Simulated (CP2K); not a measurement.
# GFN1-xTB run of CH3Cl (chloromethane)

Aim: the energy difference between two shapes of CH3Cl (chloromethane) at GFN1-xTB, from 2 runs. 

The calculation is run with CP2K 2026.2.

5 further runs of the same task are left out: 3 that didn't finish, 2 set aside as unsound or not needed.

## (1) The system as given

CH3Cl has 5 atoms, charge 0, and is taken as a singlet. SMILES: `CCl`. The shape is that of a PBE0-D4/def2-TZVP optimisation.

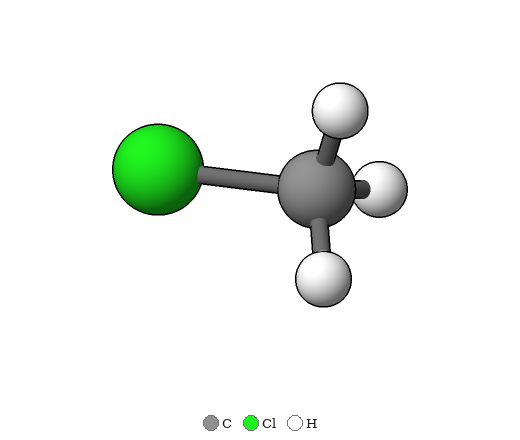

Viewed from a chosen angle; carbon grey, chlorine green, hydrogen white.

## (2) A single-point energy at GFN1-xTB

Input file molecule.xyz:

```xyz
5

C     -0.120900     0.010000     0.051300
Cl     1.469400    -0.290800    -0.672500
H     -0.284800    -0.715400     0.844700
H     -0.880000    -0.097100    -0.720100
H     -0.133800     1.019700     0.455100
```

Input file gas.inp:

```
&global
  project gas
  run_type ENERGY
  print_level MEDIUM
&end global

&force_eval
  method Quickstep
  &dft
    &qs
      method XTB
      eps_default 1.0E-10
      &xtb
        gfn_type 1
        check_atomic_charges F
      &end xtb
    &end qs
    &poisson
      periodic NONE
      poisson_solver ANALYTIC
    &end poisson
    &scf
      scf_guess ATOMIC
      eps_scf 1.0E-07
      max_scf 150
      &diagonalization
        algorithm STANDARD
      &end diagonalization
      &mixing
        method BROYDEN_MIXING
        alpha 0.4
        nbuffer 8
      &end mixing
    &end scf
    &print
      &moments
        periodic F
        reference COM
        max_moment 1
      &end moments
      &mo ON
        energies T
        occupation_numbers T
        ndigits 6
        &each
          qs_scf 0
        &end each
        add_last NUMERIC
      &end mo
      &hirshfeld OFF
      &end hirshfeld
    &end print
  &end dft
  &subsys
    &cell
      abc 10.3 9.7 9.6
      periodic NONE
    &end cell
    &topology
      coord_file_name molecule.xyz
      coord_file_format XYZ
      &center_coordinates
      &end center_coordinates
    &end topology
  &end subsys
&end force_eval
```

Run with:

```sh
$ OMP_NUM_THREADS=1 cp2k.psmp gas.inp > gas.out
```

Log:

```text
CP2K| version string:                                       CP2K version 2026.2
[...]
 GLOBAL| Method name                                                        CP2K
[...]
 GLOBAL| Run type                                                         ENERGY
[...]
                             - Atoms:                                          5
[...]
                             - Spherical basis functions:                     19
[...]
 Number of electrons:                                                         14
[...]
     1 NoMix/Diag. 0.40E+00    0.0     0.16724128        -7.9726571976 -7.97E+00
[...]
    18 Broy./Diag. 0.40E+00    0.0     0.00000010        -7.9772457722 -7.89E-09
  *** SCF run converged in    18 steps ***
[...]
 TB_DIPOLE| Moment [Debye]         -1.34867546       0.25510195       0.61383610
 TB_DIPOLE| Derivative [a.u.]       0.00000000       0.00000000       0.00000000
[...]
 ENERGY| Total FORCE_EVAL ( QS ) energy [hartree]             -7.977245772189656
[...]
```

Run time: 0.26 s. Hardware: 1 thread of Arm Neoverse V2, shared host.

## (3) The distorted shape

Input file molecule.xyz:

```xyz
5

C     -0.090866     0.005195     0.052873
Cl     1.501476    -0.305803    -0.682898
H     -0.276173    -0.719216     0.862872
H     -0.875750    -0.076031    -0.751713
H     -0.151466     1.010704     0.430447
```

Input file molecule.inp:

```
&GLOBAL
 PROJECT molecule
 RUN_TYPE ENERGY
 PRINT_LEVEL MEDIUM
&END GLOBAL

&FORCE_EVAL
 METHOD QUICKSTEP
 &DFT
  CHARGE 0
  MULTIPLICITY 1
  &QS
   METHOD XTB
   EPS_DEFAULT 1.0E-10
   &XTB
    GFN_TYPE 1
    CHECK_ATOMIC_CHARGES F
   &END XTB
  &END QS
  &POISSON
   PERIODIC NONE
   POISSON_SOLVER ANALYTIC
  &END POISSON
  &SCF
   SCF_GUESS ATOMIC
   EPS_SCF 1.0E-07
   MAX_SCF 150
   &DIAGONALIZATION
    ALGORITHM STANDARD
   &END DIAGONALIZATION
   &MIXING
    METHOD BROYDEN_MIXING
    ALPHA 0.4
    NBUFFER 8
   &END MIXING
  &END SCF
  &PRINT
   &MOMENTS
    PERIODIC F
    REFERENCE COM
    MAX_MOMENT 1
   &END MOMENTS
   &MO ON
    ENERGIES T
    OCCUPATION_NUMBERS T
    NDIGITS 6
    &EACH
     QS_SCF 0
    &END EACH
    ADD_LAST NUMERIC
   &END MO
   &HIRSHFELD OFF
   &END HIRSHFELD
  &END PRINT
 &END DFT
 &SUBSYS
  &CELL
   ABC [angstrom] 10.4 9.7 9.6
   PERIODIC NONE
  &END CELL
  &TOPOLOGY
   COORD_FILE_NAME molecule.xyz
   COORD_FILE_FORMAT XYZ
   &CENTER_COORDINATES
   &END CENTER_COORDINATES
  &END TOPOLOGY
 &END SUBSYS
&END FORCE_EVAL
```

Run with:

```sh
$ OMP_NUM_THREADS=1 cp2k.psmp -i molecule.inp -o molecule.out
```

Log:

```text
CP2K| version string:                                       CP2K version 2026.2
[...]
 GLOBAL| Method name                                                        CP2K
[...]
 GLOBAL| Run type                                                         ENERGY
[...]
                             - Atoms:                                          5
[...]
                             - Spherical basis functions:                     19
[...]
 Number of electrons:                                                         14
[...]
     1 NoMix/Diag. 0.40E+00    0.0     0.16950584        -7.9710481492 -7.97E+00
[...]
    20 Broy./Diag. 0.40E+00    0.0     0.00000003        -7.9757520596 -2.71E-08
  *** SCF run converged in    20 steps ***
[...]
 TB_DIPOLE| Moment [Debye]         -1.33804943       0.26790592       0.62071585
 TB_DIPOLE| Derivative [a.u.]       0.00000000       0.00000000       0.00000000
[...]
 ENERGY| Total FORCE_EVAL ( QS ) energy [hartree]             -7.975752059573364
[...]
```

It took 0.26 s on 1 thread of Arm Neoverse V2, shared host.

## (4) Outcome

Level: GFN1-xTB.

| quantity | value |
| --- | --- |
| first shape: total energy | -7.97725 Eh |
| first shape: dipole moment (from atomic charges alone) | 1.50 D |
| first shape: HOMO energy | -12.34 eV |
| first shape: dispersion energy | -2.18 kJ/mol |
| distorted shape: total energy | -7.97575 Eh |
| distorted shape: dipole moment (from atomic charges alone) | 1.50 D |
| distorted shape: HOMO energy | -12.33 eV |
| distorted shape: dispersion energy | -2.18 kJ/mol |
| energy change with the atoms displaced | 0.041 eV |

**Reading.** With the atoms displaced the energy rises by 0.04 eV (0.9 kcal/mol). The first shape isn't relaxed at this level, so the change isn't measured from a minimum. The dipole (first shape) comes from point charges on the atoms alone, without atomic dipoles, so it is partial. The dipole (distorted shape) comes from point charges on the atoms alone, without atomic dipoles, so it is partial.
